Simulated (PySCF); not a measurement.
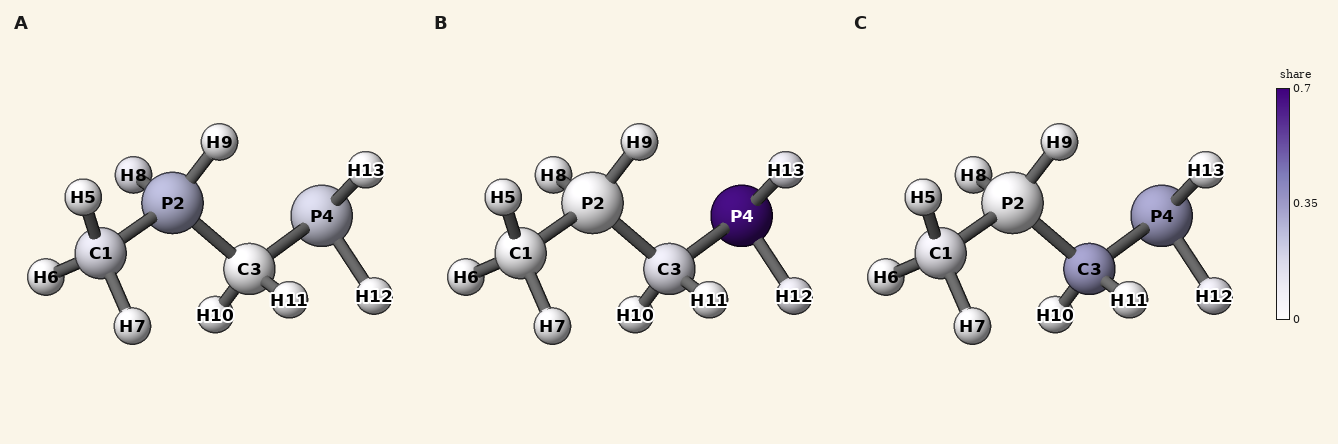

Each panel colours the atoms by their Löwdin share in one orbital (up to four of the largest shares; other atoms are shown as zero). State: charge +1, singlet. Geometry: a distorted geometry made from a computed GFN2-xTB structure, not a minimum. Level of theory: B3LYP/def2-SVPD (PySCF 2.14.0).

The panels show the HOMO−1, HOMO, LUMO, in some order. Which is which?

Answer. A: LUMO, −5.62 eV; P2 0.27, P4 0.18, C1 0.12, H8 0.10
B: HOMO, −12.14 eV; P4 0.67, C3 0.11, H13 0.09, H12 0.09
C: HOMO−1, −13.31 eV; C3 0.33, P4 0.32, H12 0.09, C1 0.07

The TDDFT B3LYP/def2-SVPD run behind this (13 atoms in its input) took 18 s of wall time on one thread of AMD EPYC 7R43, with a peak memory of 0.69 GiB. The host was shared, so the time is rough.
